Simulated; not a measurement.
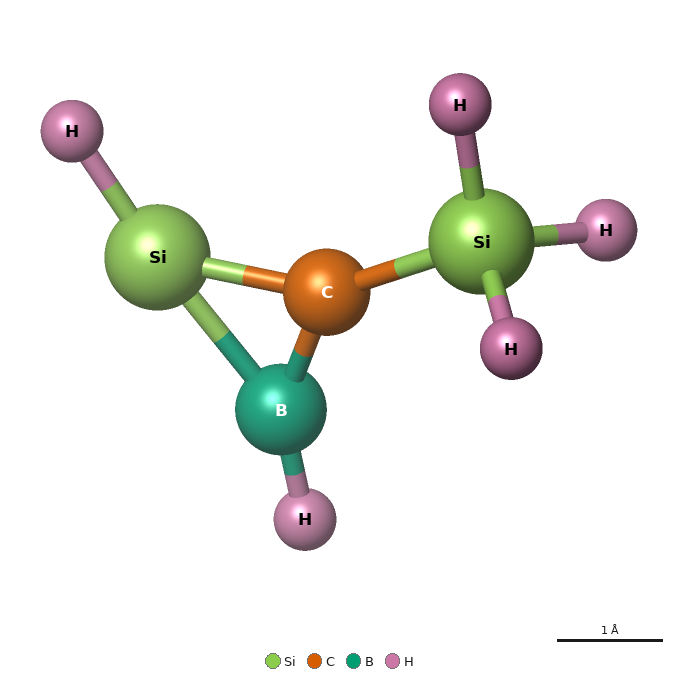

Ball-and-stick drawing of a structure. Every bond is drawn as one stick, whatever its order.

Computed geometry: PBE0-D4/def2-TZVP optimisation. No frequency run is at hand to confirm it as a minimum.

Count the atoms of each element.

Answer. CH5BSi2, 9 atoms: 1 carbon, 5 hydrogen, 1 boron and 2 silicon.

How many atoms are distinct by symmetry?

Answer. 8: 1 Si, 1 C, 1 B, 1 Si, 1 H, 1 H, 2 H, 1 H.

More results for the same structure follow; atom numbers are the same in all pictures, views and colours differ.

Electronic properties

No frequency run is at hand to confirm it as a minimum. Method: RKS PBE0-D4/def2-TZVPP.

Computed properties:

- HOMO energy (Kohn–Sham orbital): −6.96 eV
- LUMO energy (Kohn–Sham orbital): −1.85 eV
- HOMO–LUMO gap: 5.11 eV
- dispersion correction: −18.0 kJ/mol

Dipole moment

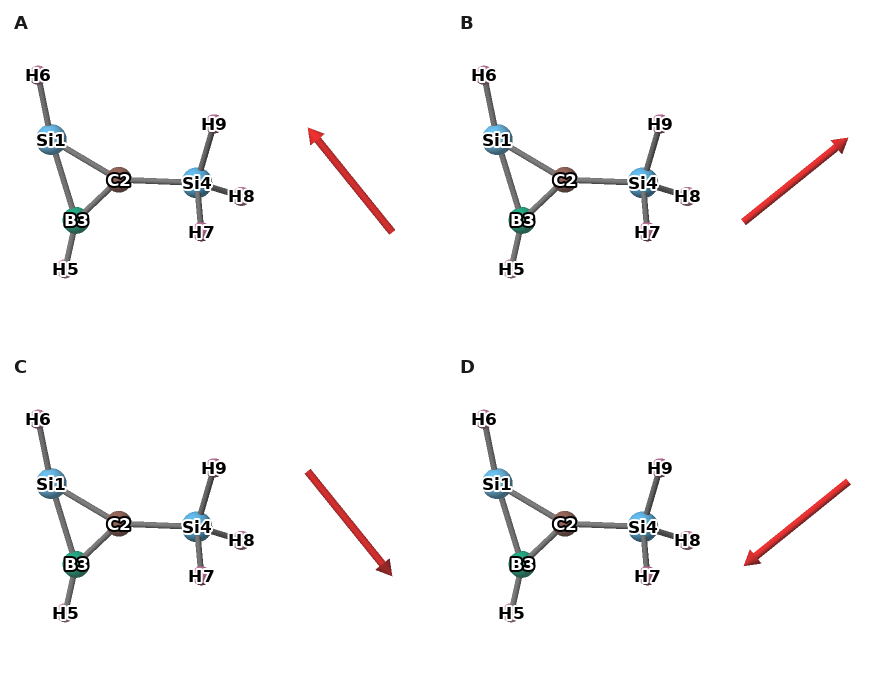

The same molecule four times, each with an arrow. No frequency run is at hand to confirm it as a minimum. Method: RKS PBE0-D4/def2-TZVP.

Which arrow points along the dipole moment, from the negative to the positive end?

Answer. A. The dipole moment is 1.62 D; it points from the side of H7, H8 to the side of H6 (the outermost atoms at the two ends).

Charges

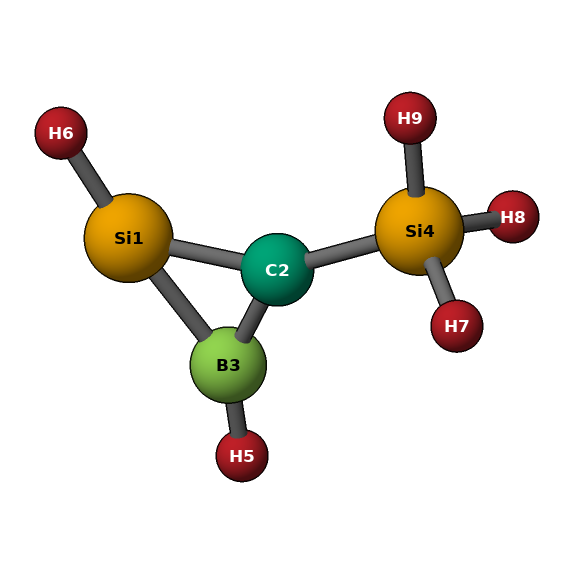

The questions are on Mulliken charges. No frequency run is at hand to confirm it as a minimum. Level of theory: RKS PBE0-D4/def2-TZVP.

Which atom carries the highest charge (most positive or least negative)?

Answer. Si4 (0.14 e).

And the lowest?

Answer. C2 (−0.16 e).

List the Mulliken charges.

| atom | value (e) |
| --- | --- |
| Si1 | 0.03 |
| C2 | −0.16 |
| B3 | −0.02 |
| Si4 | 0.14 |
| H5 | 0.06 |
| H6 | 0.03 |
| H7 | −0.02 |
| H8 | −0.02 |
| H9 | −0.03 |

Mulliken values depend strongly on the basis set and can even reverse the polarity of a bond.

Wall time of the runs with 9 atoms in the input: PBE0-D4/def2-TZVPP, 4 s; PBE0-D4/def2-TZVP, 37 s. They ran on 2 threads of Arm Neoverse V1. Launch command: `dft run in.yaml --threads 2 --pin off --events-out ev --progress --plain --max-ram 4352MiB`. Each time covers all that its run computed. The hosts were shared with other jobs. The program was a development build.
